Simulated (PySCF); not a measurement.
## Run report: C4H6ClO2S (charge −1), NMR shielding calculation

The run: NMR shielding calculation of C4H6ClO2S, charge −1, SMILES C=CCS(=O)(=O)[CH-]Cl. Method and program: GIAO PBE/pcSseg-1 NMR shielding, non-relativistic, gas phase (PySCF 2.14.0).

The geometry comes from this level: GFN2-xTB, coordinate held. Figures and captions count atoms from 1; the log counts them from 0 in places.

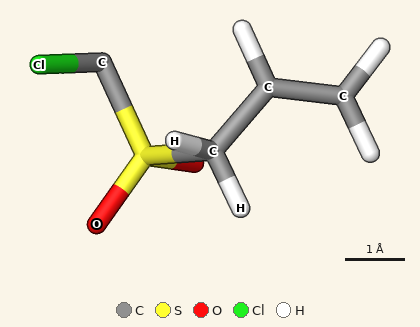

The structure (stick view, seen at a tilt).

Input file
```
{"job": {"kind": "nmr", "xc": "PBE", "basis": "pcSseg-1", "every": 1, "pop": false}, "charge": -1, "multiplicity": 1}
C     -2.243850    -0.466196     0.656181
C     -1.200866     0.290476     0.347021
C     -0.428137     0.187476    -0.892288
S      1.245495    -0.531332    -0.455497
O      1.906175    -0.694484    -1.752231
O      0.978956    -1.777179     0.250156
C      1.879743     0.644729     0.698620
Cl     2.257307     2.065808    -0.325718
H     -2.739464    -0.395553     1.610503
H     -2.631207    -1.200987    -0.031274
H     -0.811632     1.004083     1.060763
H     -0.183222     1.149551    -1.334512
H     -0.856534    -0.488016    -1.627084
H      2.861006     0.227748     0.975787
```

The first line tells a small driver script what to run in PySCF; the rest is the geometry in Å.

Run on 1 CPU thread, shared host.

Run as:
```bash
OMP_NUM_THREADS=1 python <driver script> task.json out
```

Log
```
coarse grid: 13488 points
cycle   1  E = -1163.5919115510  dE =  1.476e+00  |g| = 1.323e+00  |ddm| = 3.747e+00
cycle   2  E = -1161.9340049216  dE =  1.658e+00  |g| = 3.119e+00  |ddm| = 4.802e+00
cycle   3  E = -1163.8334843751  dE = -1.899e+00  |g| = 5.878e-01  |ddm| = 4.227e+00
cycle   4  E = -1163.9159195153  dE = -8.244e-02  |g| = 2.252e-01  |ddm| = 9.393e-01
cycle   5  E = -1163.9252838084  dE = -9.364e-03  |g| = 1.161e-01  |ddm| = 2.817e-01
cycle   6  E = -1163.9281552164  dE = -2.871e-03  |g| = 4.138e-02  |ddm| = 1.327e-01
cycle   7  E = -1163.9284987095  dE = -3.435e-04  |g| = 1.546e-02  |ddm| = 4.612e-02
cycle   8  E = -1163.9285418057  dE = -4.310e-05  |g| = 5.693e-03  |ddm| = 1.877e-02
cycle   9  E = -1163.9285492990  dE = -7.493e-06  |g| = 1.553e-03  |ddm| = 7.790e-03
final grid: 122976 points
cycle  10  E = -1164.0226673863  dE =  8.672e-06  |g| = 2.081e-02  |ddm| = 4.127e-02
cycle  11  E = -1164.0222163399  dE =  4.510e-04  |g| = 4.969e-02  |ddm| = 6.642e-02
cycle  12  E = -1164.0227524667  dE = -5.361e-04  |g| = 6.248e-03  |ddm| = 5.240e-02
cycle  13  E = -1164.0227603550  dE = -7.888e-06  |g| = 1.239e-03  |ddm| = 5.916e-03
cycle  14  E = -1164.0227606986  dE = -3.436e-07  |g| = 6.110e-04  |ddm| = 1.990e-03
cycle  15  E = -1164.0227607867  dE = -8.806e-08  |g| = 1.425e-04  |ddm| = 6.067e-04
cycle  16  E = -1164.0227607909  dE = -4.236e-09  |g| = 4.612e-05  |ddm| = 1.803e-04
cycle  17  E = -1164.0227607913  dE = -3.342e-10  |g| = 2.140e-05  |ddm| = 5.833e-05
```

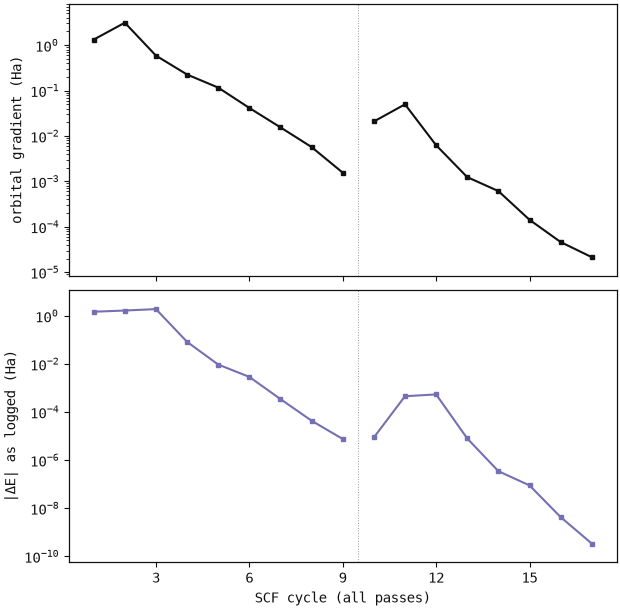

Convergence of the self-consistent field: orbital gradient and size of the energy change against the SCF cycle. The dotted line marks the change from a coarse to the final integration grid. The first 9 cycles use a coarse grid, the final grid takes over at cycle 10, and the field converges after 17 cycles in all.

```
converged SCF energy = -1164.0227607913

GIAO shielding tensors (ppm)
atom      isotropic    diamagn.    paramagn.     s11        s22        s33       span
  0 C       73.114     253.047    -179.933    -25.929     94.580    150.691    176.620
  1 C       37.575     254.761    -217.186    -80.477     35.836    157.365    237.842
  2 C      117.171     254.899    -137.728     74.106    121.782    155.623     81.517
  3 S      124.067    1049.904    -925.836      8.058    162.663    201.480    193.423
  4 O       67.901     400.871    -332.970     -8.706     59.436    152.973    161.679
  5 O      129.868     402.600    -272.732     98.927    115.964    174.714     75.788
  6 C      100.513     251.207    -150.693     64.172    105.248    132.120     67.948
  7 Cl     874.443    1147.161    -272.718    724.237    857.324   1041.768    317.531
  8 H       27.082      30.329      -3.247     24.342     25.942     30.962      6.620
  9 H       27.065      31.993      -4.928     23.632     26.375     31.187      7.554
 10 H       24.738      31.463      -6.725     21.195     23.413     29.606      8.411
 11 H       26.940      31.258      -4.318     23.692     27.435     29.693      6.001
 12 H       29.665      33.157      -3.493     26.470     30.363     32.161      5.691
 13 H       28.062      30.304      -2.242     23.061     29.018     32.106      9.045
```

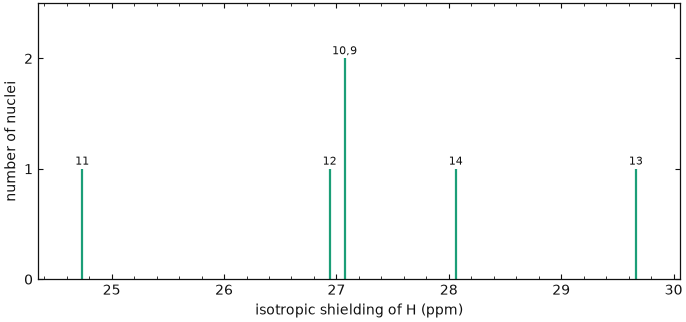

Isotropic shieldings of the hydrogen nuclei in this fixed geometry, labelled by atom number; shielding grows to the right, so chemical shift grows to the left. The least shielded is H11 (24.7 ppm), the most shielded H13 (29.7 ppm).

Key numbers

- outcome: converged
- total energy: −1164.022761 hartree
- HOMO: 0.22 eV
- LUMO: 2.78 eV
- isotropic shielding, C: 37.6 to 117.2 ppm
- isotropic shielding, S: 124.1 ppm
- isotropic shielding, O: 67.9 to 129.9 ppm
- isotropic shielding, Cl: 874.4 ppm
- isotropic shielding, H: 24.7 to 29.7 ppm
- wall time: 22 s
- peak memory: 0.69 GiB

Notes

The highest filled orbital lies above zero: either the extra electron isn't bound at this level, or the self-interaction error of the functional lifts the level.

Hardware: one thread of AMD EPYC 9R45. The machine was shared with other jobs.
